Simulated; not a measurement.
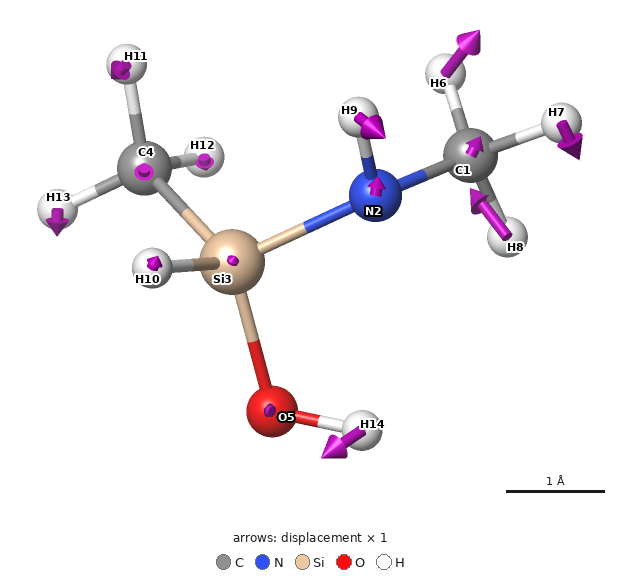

A relaxation of C2H9NOSi (coarse preliminary run). The starting structure is drawn; purple arrows show the displacements, at their true length. The two geometries are superimposed by the best rigid fit.

Style: ball-and-stick. Shown at a tilt.

The start comes from a force field.

Level of theory: RKS PBE-D4/def2-SVP. Settings: force threshold 0.03 eV/Å; at most 200 steps.

> Atoms of which element are displaced furthest, and by how much?

Hydrogen: up to 0.71 Å, against 0.23 Å for carbon.

> What happened in the run?

The largest moves after the best rigid fit, 0.71 Å, are those of H6 and H8. Largest moves by element: H 0.71 Å, C 0.23 Å, N 0.20 Å, O 0.11 Å, Si 0.08 Å. Near-neighbour distances that change, for instance: Si3–C4 1.776 → 1.876 Å, C1–N2 1.391 → 1.450 Å, C4–H13 1.054 → 1.109 Å, N2–Si3 1.689 → 1.740 Å. Bond angles that change, for instance: C4–Si3–O5 116.6° → 103.3°, Si3–N2–H9 109.7° → 118.1°, N2–Si3–O5 103.5° → 111.9°. Among other motions, groups turn about Si3–O5 by about 35°. After 15 geometry steps the energy has fallen by 16.1 kcal/mol. The largest force component goes from 3.3 to 0.012 eV/Å. Cost: 23 s on 4 threads of Arm Neoverse V1 (shared host).
